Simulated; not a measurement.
# LiS2: a trial structure relaxed, part 2 of 3

Aim: relax a trial structure of LiS2 and see where it ends.

DFT PBE+D3(BJ), scalar-relativistic, plane waves, PAW. The steps go on from the part before.

## 3. A loose first relaxation

Input file input.yaml:

```yaml
crystal:
  lattice:
    - [3.00135593, 0.0, 0.0]
    - [-1.50067797, 2.59925048, 0.0]
    - [0.0, 0.0, 22.0]
  atoms:
    - { symbol: Li, position: [0.0, 0.0, 0.38089176] }
    - { symbol: Li, position: [0.0, 0.0, 0.61910824] }
    - { symbol: S, position: [0.33333333, 0.66666667, 0.32928351] }
    - { symbol: S, position: [0.66666667, 0.33333333, 0.4325] }
    - { symbol: S, position: [0.66666667, 0.33333333, 0.5675] }
    - { symbol: S, position: [0.33333333, 0.66666667, 0.67071649] }
  periodic: [true, true, false]
basis:
  ecutwfc: 420
kpoints:
  mp_grid: { grid: [6, 6, 1] }
hamiltonian:
  xc: pbe
  dispersion: d3bj
scf:
  occupations: { method: gaussian, width: 0.1 }
  lower_state_search: "off"
output:
  forces: true
  stress: true
  eigenvalues: true
relax:
  adjacent_minimum: "off"
  f_tol: 0.04
  max_steps: 70
  cell: { stress_2d_tol: 0.16 }
```

Command:

```console
dft run input.yaml --threads 1 --pin off --max-ram 2048MiB --backend cpu --events-out ev --progress --plain --runs-dir out
```

What it wrote:

```text
Warning: crystal.periodic: the lattice vector that does not repeat stood 0.000° off the slab's normal, 22.000 Å along it as the deck builds it. The run solves the slab on a vector along the normal, 38.823 Å long, with every atom where it was (on the deck's vector they left 14.49 Å outside them, and the widest stretch free of ions among them is 2.97 Å). A fractional position that the run reports is one of the run's cell, which starts as this one, and not of the deck's: it goes into a deck with that cell's vectors. The slab on that cell runs as it stands in a deck that lists each atom with its symbol and moment, types crystal.periodic and leaves out crystal.checkpoint, crystal.saddle_side, crystal.structure_sha256, crystal.space_group, crystal.setting, crystal.reduce_to_primitive, crystal.supercell, crystal.defects and each atom's wyckoff. Where those keys changed the vectors of the plane, lay the indices of each lattice_plane and lattice_line anew on these rows. Along the normal they count this vector already. An outside_sphere can name other atoms there (type this run's as sites). In the order of the run's atom list the slab is: crystal.lattice: [[3.00135593, 0.0, 0.0], [-1.50067797, 2.59925048, 0.0], [0.0, -0.0, 38.82305112]]; position: [0.0, 0.0, 0.21584132308661266]; position: [0.0, 0.0, 0.3508323247933327]; position: [0.3333333299999999, 0.66666667, 0.18659628779841247]; position: [0.6666666699999999, 0.3333333299999999, 0.24508635270807638]; position: [0.6666666699999999, 0.3333333299999999, 0.32158729517186896]; position: [0.3333333299999999, 0.66666667, 0.38007736008153287];
Warning: RAYON_NUM_THREADS=1 ignored (pool sized by the plan → 1); use --threads N
crystal.periodic: the lattice vector that does not repeat stood 0.000° off the slab's normal, 22.000 Å along it as the deck builds it. The run solves the slab on a vector along the normal, 38.823 Å long, with every atom where it was (on the deck's vector they left 14.49 Å outside them, and the widest stretch free of ions among them is 2.97 Å). A fractional position that the run reports is one of the run's cell, which starts as this one, and not of the deck's: it goes into a deck with that cell's vectors. The slab on that cell runs as it stands in a deck that lists each atom with its symbol and moment, types crystal.periodic and leaves out crystal.checkpoint, crystal.saddle_side, crystal.structure_sha256, crystal.space_group, crystal.setting, crystal.reduce_to_primitive, crystal.supercell, crystal.defects and each atom's wyckoff. Where those keys changed the vectors of the plane, lay the indices of each lattice_plane and lattice_line anew on these rows. Along the normal they count this vector already. An outside_sphere can name other atoms there (type this run's as sites). In the order of the run's atom list the slab is: crystal.lattice: [[3.00135593, 0.0, 0.0], [-1.50067797, 2.59925048, 0.0], [0.0, -0.0, 38.82305112]]; position: [0.0, 0.0, 0.21584132308661266]; position: [0.0, 0.0, 0.3508323247933327]; position: [0.3333333299999999, 0.66666667, 0.18659628779841247]; position: [0.6666666699999999, 0.3333333299999999, 0.24508635270807638]; position: [0.6666666699999999, 0.3333333299999999, 0.32158729517186896]; position: [0.3333333299999999, 0.66666667, 0.38007736008153287];
Engine: dft, x86_64-unknown-linux-gnu
Pseudopotentials: kind: paw
Pseudopotential: Li, paw, valence charge 3, recommended cutoff 420 eV (normal), Li.paw
Pseudopotential: S, paw, valence charge 6, recommended cutoff 420 eV (normal), S.paw
Functional definition: PBE
  parameter kappa = 0.804
  parameter beta = 0.06672455060314922
  exchange = pbe_x(kappa = kappa, mu = beta*pi^2/3)
  correlation = pbe_c(beta = beta)
Crystal: 6 atoms, lattice volume = 302.869 Å³
Basis set: ecut = 420 eV, 5745 PW (Γ), exchange–correlation on 48×48×540 points (8 copies of the dense FFT grid, shifted against one another)
Bands: 21, of which v1, the nominal top of the filled ones, is band 15 counted from 1 (14 counted from 0)
Symmetry: 12 space group operations
Space group: P-6m2 (ITA 187), of the structure as read, at distance tolerance 6.7e-5 Å
k-points: 7 of 36 (time reversal used)
Non-local potential: Li, projectors of the file, l = 0: 3, l = 1: 2, l = 2: 1
Non-local potential: S, projectors of the file, l = 0: 2, l = 1: 2, l = 2: 2
PAW form: soft (Blöchl's): semilocal exchange-correlation on the pseudo side does not see the compensation charge
PAW one-centre angular grid: Li, 110 points (default); XC on 64 Gauss nodes
PAW one-centre angular grid: S, 110 points (default); XC on 64 Gauss nodes
Initial density: superposition of atomic densities (neutral atoms: chi_scale 0, normalization atom), corrected by the library's trained network
Initial wavefunctions: pseudopotential atomic-orbital guess
Functional: x = pbe(κ = 0.804, μ = 0.2195149727645171), c = pbe(β = 0.06672455060314922)
SCF iter   1: F=—  HF=-4014.937827 eV  |F-HF|=—  |Δ(HF+E_count)|=         —  Δρ=4.27e-3  dr2=2.76e-1  ethr=1.77e-3  ⟨swp⟩=16.4  Hψ=1542  notcnv=0
preconditioner: auto → LDOS  [metal: Δε(μ)=0.021 eV  Ē_g=9.703 eV  σ=0.100 eV  W_gap=0.12  n_scr=22 (ndim 8)  ℏωp=10.9 eV  f_vac=0.701  D(μ)=8.88/eV (n_scr^D=28)  β→1.0]
SCF iter   2: F=—  HF=-4014.930701 eV  |F-HF|=—  |Δ(HF+E_count)|=   7.13e-3  Δρ=1.90e-3  dr2=8.22e-2  ethr=9.19e-4  ⟨swp⟩=2.9  Hψ=238  notcnv=0  defer=7
SCF iter   3: F=—  HF=-4014.928629 eV  |F-HF|=—  |Δ(HF+E_count)|=   2.07e-3  Δρ=7.27e-4  dr2=7.41e-3  ethr=2.74e-4  ⟨swp⟩=1.3  Hψ=145  notcnv=0  defer=7
SCF iter   4: F=—  HF=-4014.928662 eV  |F-HF|=—  |Δ(HF+E_count)|=   3.36e-5  Δρ=2.08e-4  dr2=2.56e-4  ethr=2.47e-5  ⟨swp⟩=3.0  Hψ=265  notcnv=0  defer=7
SCF iter   5: F=—  HF=-4014.928667 eV  |F-HF|=—  |Δ(HF+E_count)|=   4.67e-6  Δρ=8.06e-5  dr2=4.10e-5  ethr=8.54e-7  ⟨swp⟩=3.1  Hψ=300  notcnv=0  defer=7
SCF iter   6: F=—  HF=-4014.928673 eV  |F-HF|=—  |Δ(HF+E_count)|=   5.87e-6  Δρ=1.96e-5  dr2=1.15e-6  ethr=1.37e-7  ⟨swp⟩=2.9  Hψ=244  notcnv=0  defer=7
SCF iter   7: F=—  HF=-4014.928676 eV  |F-HF|=—  |Δ(HF+E_count)|=   2.75e-6  Δρ=6.87e-6  dr2=3.25e-7  ethr=3.33e-10  ⟨swp⟩=17.3  Hψ=1139  notcnv=0
iter 8 did not close the SCF: its close was put off until two iterations running show no level that it waits for move by more than its bar (scf_convergence_deferred on its scf_iter line)
SCF iter   8: F=-4014.928676 eV  HF=-4014.928676 eV  |F-HF|=1.05e-7  |Δ(HF+E_count)|=   2.97e-7  Δρ=2.88e-6  dr2=3.58e-8  ethr=3.33e-10  ⟨swp⟩=7.9  Hψ=618  notcnv=0
iter 9 did not close the SCF: its close was put off until two iterations running show no level that it waits for move by more than its bar (scf_convergence_deferred on its scf_iter line)
SCF iter   9: F=-4014.928676 eV  HF=-4014.928676 eV  |F-HF|=4.64e-8  |Δ(HF+E_count)|=   7.62e-8  Δρ=9.69e-7  dr2=4.02e-9  ethr=1.19e-10  ⟨swp⟩=4.9  Hψ=596  notcnv=0
SCF iter  10: F=-4014.928676 eV  HF=-4014.928676 eV  |F-HF|=7.98e-9  |Δ(HF+E_count)|=   4.01e-8  Δρ=3.26e-7  dr2=4.05e-10  ethr=1.34e-11  ⟨swp⟩=4.6  Hψ=578  notcnv=0
SCF 1 converged in 10 iterations: F = -4014.928676 eV  dr2 = 4.05e-10
relax step   1: F+E_penalty+E_count = -4014.92867594 eV  Δ(F+E_penalty+E_count) = +0.000e0 eV  max|allowed force component| = 3.669e0 eV/Å  Δτ_max = 0.0000 Å  P = +24.042 N/m  Ω = 302.869 Å³  fix = [c, alpha, beta]  reactions: c +0.000 N/m  (10 SCF iters, dr2 threshold 1.00e-7 eV, accepted)
Crystal: 6 atoms, lattice volume = 308.165 Å³
Basis set: ecut = 420 eV, 5925 PW (Γ), exchange–correlation on 48×48×540 points (8 copies of the dense FFT grid, shifted against one another)
Initial density: handed on by an earlier stage of this run
Initial wavefunctions: those handed on with the density
iter 1 solved again at ethr=9.26e-4 eV; its pass at ethr=3.10e-3 eV (dr2=2.78e-1 eV) is discarded
SCF iter   1: F=—  HF=-4016.800791 eV  |F-HF|=—  |Δ(HF+E_count)|=         —  Δρ=8.68e-3  dr2=3.23e-1  ethr=9.26e-4  ⟨swp⟩=2.0  Hψ=1228  notcnv=0
eigensolver tolerance schedule calibrated: the retry pair's looser diagonalisation under-reported the residual by θ = 0.14 (0.27/decade); ethr = c·dr2/N_el runs at the constant in force after the calibration composes with the one it found (an armed cap, an earlier calibration), c = 1.4e-2
preconditioner: auto → LDOS  [insulator: Δε(μ)=0.163 eV  Ē_g=9.517 eV  σ=0.100 eV  W_gap=0.72  n_scr=22 (ndim 8)  ℏωp=10.8 eV  f_vac=0.702  D(μ)=3.61/eV (n_scr^D=18)  ε∞_Penn≈2.3  β→1.0]
SCF iter   2: F=—  HF=-4016.748024 eV  |F-HF|=—  |Δ(HF+E_count)|=   5.28e-2  Δρ=3.95e-3  dr2=1.60e-1  ethr=1.53e-4  ⟨swp⟩=3.9  Hψ=405  notcnv=0
SCF iter   3: F=—  HF=-4016.733557 eV  |F-HF|=—  |Δ(HF+E_count)|=   1.45e-2  Δρ=6.84e-4  dr2=3.18e-3  ethr=7.55e-5  ⟨swp⟩=3.1  Hψ=375  notcnv=0  defer=5
SCF iter   4: F=—  HF=-4016.733135 eV  |F-HF|=—  |Δ(HF+E_count)|=   4.22e-4  Δρ=2.67e-4  dr2=2.85e-4  ethr=1.50e-6  ⟨swp⟩=4.0  Hψ=394  notcnv=0  defer=8
SCF iter   5: F=—  HF=-4016.733078 eV  |F-HF|=—  |Δ(HF+E_count)|=   5.73e-5  Δρ=6.51e-5  dr2=1.44e-5  ethr=1.35e-7  ⟨swp⟩=3.6  Hψ=313  notcnv=0  defer=8
SCF iter   6: F=—  HF=-4016.733092 eV  |F-HF|=—  |Δ(HF+E_count)|=   1.49e-5  Δρ=2.35e-5  dr2=1.84e-6  ethr=6.81e-9  ⟨swp⟩=3.3  Hψ=308  notcnv=0  defer=8
SCF iter   7: F=-4016.733096 eV  HF=-4016.733096 eV  |F-HF|=3.76e-7  |Δ(HF+E_count)|=   3.51e-6  Δρ=5.86e-6  dr2=1.36e-7  ethr=2.84e-10  ⟨swp⟩=14.4  Hψ=998  notcnv=0
SCF 2 converged in 7 iterations: F = -4016.733096 eV  dr2 = 1.36e-7
relax step   2: F+E_penalty+E_count = -4016.73309639 eV  Δ(F+E_penalty+E_count) = -1.804e0 eV  max|allowed force component| = 3.531e0 eV/Å  Δτ_max = 0.1939 Å  P = +13.404 N/m  Ω = 308.165 Å³  energy of the carried Pulay correction = -5.551e-5 eV  fix = [c, alpha, beta]  reactions: c +0.000 N/m  (7 SCF iters, dr2 threshold 6.00e-7 eV, accepted)
Crystal: 6 atoms, lattice volume = 310.719 Å³
Basis set: ecut = 420 eV, 6009 PW (Γ), exchange–correlation on 48×48×540 points (8 copies of the dense FFT grid, shifted against one another)
iter 1 solved again at ethr=8.58e-4 eV; its pass at ethr=3.10e-3 eV (dr2=2.57e-1 eV) is discarded
SCF iter   1: F=—  HF=-4018.575110 eV  |F-HF|=—  |Δ(HF+E_count)|=         —  Δρ=7.79e-3  dr2=2.75e-1  ethr=8.58e-4  ⟨swp⟩=1.7  Hψ=1320  notcnv=0
eigensolver tolerance schedule calibrated: the retry pair's looser diagonalisation under-reported the residual by θ = 0.06 (0.11/decade); ethr = c·dr2/N_el runs at the constant in force after the calibration composes with the one it found (an armed cap, an earlier calibration), c = 7.9e-2
preconditioner: auto → LDOS  [metal: Δε(μ)=0.038 eV  Ē_g=9.716 eV  σ=0.100 eV  W_gap=0.21  n_scr=22 (ndim 8)  ℏωp=10.7 eV  f_vac=0.697  D(μ)=6.37/eV (n_scr^D=22)  β→1.0]
SCF iter   2: F=—  HF=-4018.523568 eV  |F-HF|=—  |Δ(HF+E_count)|=   5.15e-2  Δρ=4.33e-3  dr2=1.87e-1  ethr=7.23e-4  ⟨swp⟩=3.4  Hψ=333  notcnv=0
SCF iter   3: F=—  HF=-4018.510969 eV  |F-HF|=—  |Δ(HF+E_count)|=   1.26e-2  Δρ=1.52e-3  dr2=4.02e-2  ethr=4.93e-4  ⟨swp⟩=2.1  Hψ=276  notcnv=0  defer=6
SCF iter   4: F=—  HF=-4018.507488 eV  |F-HF|=—  |Δ(HF+E_count)|=   3.48e-3  Δρ=8.74e-4  dr2=3.24e-3  ethr=1.06e-4  ⟨swp⟩=2.9  Hψ=268  notcnv=0  defer=7
SCF iter   5: F=—  HF=-4018.506704 eV  |F-HF|=—  |Δ(HF+E_count)|=   7.84e-4  Δρ=2.71e-4  dr2=2.35e-4  ethr=8.54e-6  ⟨swp⟩=2.9  Hψ=255  notcnv=0  defer=7
SCF iter   6: F=—  HF=-4018.506764 eV  |F-HF|=—  |Δ(HF+E_count)|=   6.06e-5  Δρ=9.86e-5  dr2=7.20e-5  ethr=6.19e-7  ⟨swp⟩=2.9  Hψ=275  notcnv=0  defer=7
SCF iter   7: F=—  HF=-4018.506774 eV  |F-HF|=—  |Δ(HF+E_count)|=   1.01e-5  Δρ=4.20e-5  dr2=2.45e-5  ethr=1.89e-7  ⟨swp⟩=3.0  Hψ=252  notcnv=0  defer=7
SCF iter   8: F=—  HF=-4018.506776 eV  |F-HF|=—  |Δ(HF+E_count)|=   1.58e-6  Δρ=9.82e-6  dr2=1.81e-6  ethr=6.46e-8  ⟨swp⟩=1.4  Hψ=168  notcnv=0  defer=7
SCF iter   9: F=-4018.506776 eV  HF=-4018.506776 eV  |F-HF|=1.17e-9  |Δ(HF+E_count)|=   2.79e-7  Δρ=2.57e-6  dr2=3.48e-8  ethr=1.58e-9  ⟨swp⟩=14.7  Hψ=936  notcnv=0
SCF 3 converged in 9 iterations: F = -4018.506776 eV  dr2 = 3.48e-8
relax step   3: F+E_penalty+E_count = -4018.50677631 eV  Δ(F+E_penalty+E_count) = -1.774e0 eV  max|allowed force component| = 3.677e0 eV/Å  Δτ_max = 0.1950 Å  P = +8.852 N/m  Ω = 310.719 Å³  energy of the carried Pulay correction = -8.195e-5 eV  fix = [c, alpha, beta]  reactions: c +0.000 N/m  (9 SCF iters, dr2 threshold 6.00e-7 eV, accepted)
[... 15 lines left out ...]
relax step   4: F+E_penalty+E_count = -4019.27504429 eV  Δ(F+E_penalty+E_count) = -7.683e-1 eV  max|allowed force component| = 3.974e0 eV/Å  Δτ_max = 0.1958 Å  P = +4.175 N/m  Ω = 312.831 Å³  energy of the carried Pulay correction = -1.036e-4 eV  fix = [c, alpha, beta]  reactions: c +0.000 N/m  (9 SCF iters, dr2 threshold 6.00e-7 eV, accepted)
[... 13 lines left out ...]
relax step   5: F+E_penalty+E_count = -4019.51795764 eV  Δ(F+E_penalty+E_count) = -2.429e-1 eV  max|allowed force component| = 1.929e0 eV/Å  Δτ_max = 0.1262 Å  P = +6.009 N/m  Ω = 309.481 Å³  energy of the carried Pulay correction = -6.916e-5 eV  fix = [c, alpha, beta]  reactions: c +0.000 N/m  (8 SCF iters, dr2 threshold 6.00e-7 eV, accepted)
[... 17 lines left out ...]
relax step   6: F+E_penalty+E_count = -4019.78533273 eV  Δ(F+E_penalty+E_count) = -2.674e-1 eV  max|allowed force component| = 6.647e-1 eV/Å  Δτ_max = 0.2000 Å  P = +2.645 N/m  Ω = 314.927 Å³  energy of the carried Pulay correction = -1.250e-4 eV  fix = [c, alpha, beta]  reactions: c +0.000 N/m  (11 SCF iters, dr2 threshold 6.00e-7 eV, accepted)
[... 14 lines left out ...]
relax step   7: F+E_penalty+E_count = -4019.82689639 eV  Δ(F+E_penalty+E_count) = -4.156e-2 eV  max|allowed force component| = 1.593e-1 eV/Å  Δτ_max = 0.0777 Å  P = +0.999 N/m  Ω = 319.041 Å³  energy of the carried Pulay correction = -1.666e-4 eV  fix = [c, alpha, beta]  reactions: c +0.000 N/m  (9 SCF iters, dr2 threshold 6.00e-7 eV, accepted)
[... 11 lines left out ...]
relax step   8: F+E_penalty+E_count = -4019.83386980 eV  Δ(F+E_penalty+E_count) = -6.973e-3 eV  max|allowed force component| = 1.236e-1 eV/Å  Δτ_max = 0.0244 Å  P = +0.692 N/m  Ω = 319.533 Å³  energy of the carried Pulay correction = -1.715e-4 eV  fix = [c, alpha, beta]  reactions: c +0.000 N/m  (6 SCF iters, dr2 threshold 6.00e-7 eV, accepted)
[... 11 lines left out ...]
relax step   9: F+E_penalty+E_count = -4019.83595669 eV  Δ(F+E_penalty+E_count) = -2.087e-3 eV  max|allowed force component| = 2.497e-2 eV/Å  Δτ_max = 0.0068 Å  P = +0.057 N/m  Ω = 322.284 Å³  energy of the carried Pulay correction = -1.989e-4 eV  fix = [c, alpha, beta]  reactions: c +0.000 N/m  (6 SCF iters, dr2 threshold 6.00e-7 eV, accepted)
Initial wavefunctions: pseudopotential atomic-orbital guess (no wavefunctions were taken with the density)
iter 1 solved again at ethr=2.70e-6 eV; its pass at ethr=3.10e-3 eV (dr2=8.09e-4 eV) is discarded
SCF iter   1: F=—  HF=-4019.835691 eV  |F-HF|=—  |Δ(HF+E_count)|=         —  Δρ=6.32e-5  dr2=3.32e-7  ethr=2.70e-6  ⟨swp⟩=4.4  Hψ=1893  notcnv=0
eigensolver tolerance schedule: the retry pair's looser diagonalisation over-reported the residual by 2432.22 of it (diagonalisation noise at an unbounded share of the residual, at the tolerance the schedule requests for it); recorded, not acted on — ethr = c·dr2/N_el stays at c = 1.0e-1
preconditioner: auto → LDOS  [insulator: Δε(μ)=0.129 eV  Ē_g=9.595 eV  σ=0.100 eV  W_gap=0.61  n_scr=22 (ndim 8)  ℏωp=10.5 eV  f_vac=0.673  D(μ)=4.86/eV (n_scr^D=20)  ε∞_Penn≈2.2  β→1.0]
SCF iter   2: F=—  HF=-4019.836218 eV  |F-HF|=—  |Δ(HF+E_count)|=   5.27e-4  Δρ=2.90e-6  dr2=3.83e-8  ethr=1.11e-9  ⟨swp⟩=4.6  Hψ=459  notcnv=0
SCF iter   3: F=—  HF=-4019.836218 eV  |F-HF|=—  |Δ(HF+E_count)|=   2.08e-8  Δρ=1.73e-6  dr2=2.48e-8  ethr=1.28e-10  ⟨swp⟩=2.9  Hψ=268  notcnv=0
SCF iter   4: F=—  HF=-4019.836218 eV  |F-HF|=—  |Δ(HF+E_count)|=   1.06e-9  Δρ=4.78e-7  dr2=7.92e-10  ethr=8.28e-11  ⟨swp⟩=2.3  Hψ=218  notcnv=0
SCF iter   5: F=—  HF=-4019.836218 eV  |F-HF|=—  |Δ(HF+E_count)|=   2.46e-8  Δρ=1.88e-7  dr2=2.49e-10  ethr=1.00e-12  ⟨swp⟩=13.4  Hψ=958  notcnv=0
SCF iter   6: F=-4019.836218 eV  HF=-4019.836218 eV  |F-HF|=1.53e-9  |Δ(HF+E_count)|=   5.38e-9  Δρ=8.24e-8  dr2=2.04e-11  ethr=1.00e-12  ⟨swp⟩=5.6  Hψ=527  notcnv=0
SCF 10 converged in 6 iterations: F = -4019.836218 eV  dr2 = 2.04e-11
relax step  10: F+E_penalty+E_count = -4019.83621760 eV  Δ(F+E_penalty+E_count) = -2.609e-4 eV  max|allowed force component| = 2.480e-2 eV/Å  Δτ_max = 0.0000 Å  P = +0.063 N/m  Ω = 322.284 Å³  fix = [c, alpha, beta]  reactions: c +0.000 N/m  stress off target by 6.30e-2 N/m on what of the cell is left free  SCF on the basis re-selected at this cell (its energy is not comparable with the rows above)  (6 SCF iters)
basis re-selected at this cell: Δ(F+E_penalty+E_count) = -2.609e-4 eV, ΔP = +0.006 N/m vs the last step (what re-selecting the basis moved, of the pressure what is left beyond the Pulay correction that the steps carried, after the strain that the cell walked since its last selection, with what the two solves' SCF thresholds leave and, on support functions, any second-order correction that the steps lacked; it is no measure of the basis error at this ecutwfc). This SCF's stress stands 6.30e-2 N/m from its target on what of the cell is left free (relax.cell.stress_2d_tol is 1.60e-1 N/m) and its largest allowed force component is 2.48e-2 eV/Å (relax.f_tol is 4.00e-2 eV/Å): within both
SCF converged after 6 iterations
Free energy (F): -4019.836218 eV
Harris-Foulkes:  -4019.836218 eV  (|F-HF|=1.53e-9)
Internal energy: -4019.811898 eV  (E = F + TS)
E sigma→0 (E₀):  -4019.824058 eV
Entropy (-TS):   -0.024319 eV (-4.053 meV/atom)
Fermi energy:    -6.636813 eV
--- Per-component energies (eV) ---
  E_band       = -536.239527
  E_kinetic    = 467.742550
  E_local      = -60508.116427  (includes V_loc(G=0)·N_el)
  E_nonlocal   = 49.639201
  E_hartree    = 29937.153011
  E_xc         = -407.731473
  E_vxc        = -374.539183  (∫ρ·V_xc dr)
  E_paw        = -2443.077657  (= ΣΔE_a)
  E_vpaw       = -45.271448  (= ΣTr[D̂ρ^β])
  E_aug_tail   = 0.000034  (compensation charges beyond the density's cutoff)
  E_ewald      = 28886.197912
  E_disp       = -1.619048  (pairwise vdW)
  E_smearing   = -0.024319  (= −TS)
  E_closure    = -0.000000  (closes the sum)
  Σ components = -4019.836218   (vs F -4019.836218, Δ=0.00e0)
--- Forces (eV/Å), atoms counted from 1 ---
  atom   1  Li     0.00000000     0.00000000    -0.00173344
  atom   2  Li     0.00000000     0.00000000     0.00173344
  atom   3  S      0.00000000     0.00000000     0.00463742
  atom   4  S      0.00000000    -0.00000000    -0.02479776
  atom   5  S      0.00000000    -0.00000000     0.02479776
  atom   6  S      0.00000000     0.00000000    -0.00463742
  max |Σ_I F_I| component: 1.39e-17 eV/Å
--- 2D stress c σ (N/m, compression-positive) ---
        0.063018      -0.000000       0.000000
       -0.000000       0.063018       0.000000
        0.000000       0.000000       0.000000
  P = ½ c Tr σ = 0.0630 N/m
--- Band table (eV; the first three rows and the last of 7) ---
  k-point 0: bands = ["-51.9226", "-51.9226", "-24.0278", "-19.6835", "-19.6025", "-19.2515", "-13.7268", "-9.4973", "-9.2082", "-8.0767", "-8.0767", "-5.1477", "-4.9617", "-4.9617", "-4.9082", "-4.9082", "-4.8834", "-4.8834", "-1.6545 (-1.6545°)", "-0.6284", "-0.5247"]
  k-point 1: bands = ["-51.9194", "-51.9194", "-23.7235", "-19.3219", "-19.2383", "-18.8885", "-13.4946", "-9.8595", "-9.1938", "-8.8983", "-8.4882", "-6.8462", "-6.7245", "-6.5244", "-5.4937", "-5.3607", "-5.2198", "-4.8476", "-0.9955 (-0.9956°)", "-0.0266", "0.0372"]
  k-point 2: bands = ["-51.9131", "-51.9131", "-23.0011", "-18.4024", "-18.3222", "-17.9902", "-13.1924", "-12.1912", "-9.6857", "-9.5401", "-9.3513", "-9.1686", "-8.3031", "-8.2117", "-6.2700", "-6.0913", "-5.8583", "-4.2402", "-1.7281", "-1.1352", "0.0333"]
  k-point 6: bands = ["-51.9084", "-51.9084", "-22.3359", "-17.3824", "-17.3819", "-17.1640", "-12.6215", "-12.5679", "-12.1395", "-9.6998", "-9.6500", "-9.6484", "-9.5835", "-9.5581", "-9.4685", "-7.6230", "-7.3387", "-3.8886", "-1.5160", "-0.9302", "-0.3917"]
  ° read free of the cell's end (the report's vacuum.weakly_bound_levels)
--- Relaxed structure (9 steps of the walk, 9 accepted, 1 SCFs on fresh bases) ---
  F+E_penalty+E_count = -4019.83621760 eV   max|allowed force component| = 2.480e-2 eV/Å   (the final SCF, on the basis selected at the relaxed cell)
  cell:  # Å, volume = 322.2840 Å³
    - [3.096059108400486, 2.9778383823003735e-9, 0.0]
    - [-1.5480295567791265, 2.6812658380041015, 0.0]
    - [0.0, 0.0, 38.82305112]
  atoms:
    - { symbol: Li, position: [2.237270336232577e-31, 1.7004937582476515e-31, 0.21263425564233054] }
    - { symbol: Li, position: [2.1285209989292044e-31, 1.7007407436641056e-31, 0.35403939223761477] }
    - { symbol: S, position: [0.3333333333333332, 0.6666666666666666, 0.1711278292653399] }
    - { symbol: S, position: [0.6666666666666665, 0.33333333333333326, 0.2585596014564812] }
    - { symbol: S, position: [0.6666666666666665, 0.33333333333333326, 0.308114046423464] }
    - { symbol: S, position: [0.3333333333333332, 0.6666666666666666, 0.3955458186146054] }
```

Run time: 46 s. Hardware: 1 thread of Intel Xeon Platinum 8488C (Sapphire Rapids), shared host; peak memory 0.52 GiB.

Relaxation path:

```csv
step,energy from step 1 (eV/cell),largest force component (eV/Å),area (Å²)
1,0.0000,3.6686,7.801
2,-1.8044,3.5307,7.938
3,-3.5781,3.6774,8.003
4,-4.3464,3.9742,8.058
5,-4.5893,1.9290,7.972
6,-4.8567,0.6647,8.112
7,-4.8982,0.1593,8.218
8,-4.9052,0.1236,8.230
9,-4.9073,0.0250,8.301
10,-4.9075,0.0248,8.301
```

Step 1 is the start. The plane-wave basis is chosen anew at step 10, where the geometry repeats and the energy can jump. The program itself set the box along c to 38.8 Å, to cut off the images.

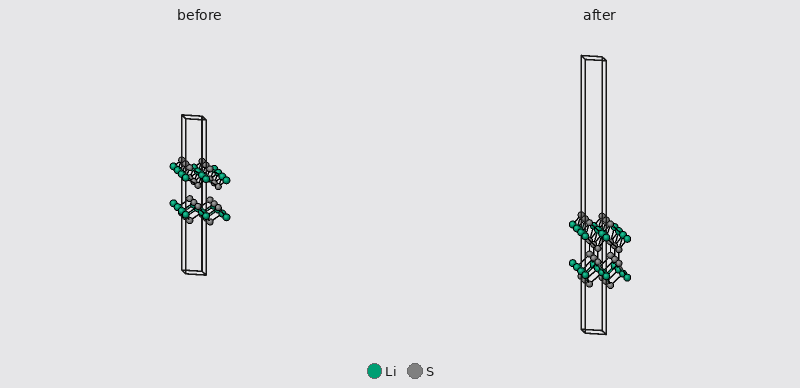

The sheet before (left) and after (right) the relaxation, at one scale.

```csv
,before,after
a (Å),3.001,3.096
b (Å),3.001,3.096
γ (°),120.0,120.0
area (Å²/atom),1.30,1.38
thickness between outermost nuclei (Å),7.51,8.71
shortest distance (Å),2.072,1.924
layer group,p-6m2 (No. 78),p-6m2 (No. 78)
```

(Continued in part 3 of 3.)
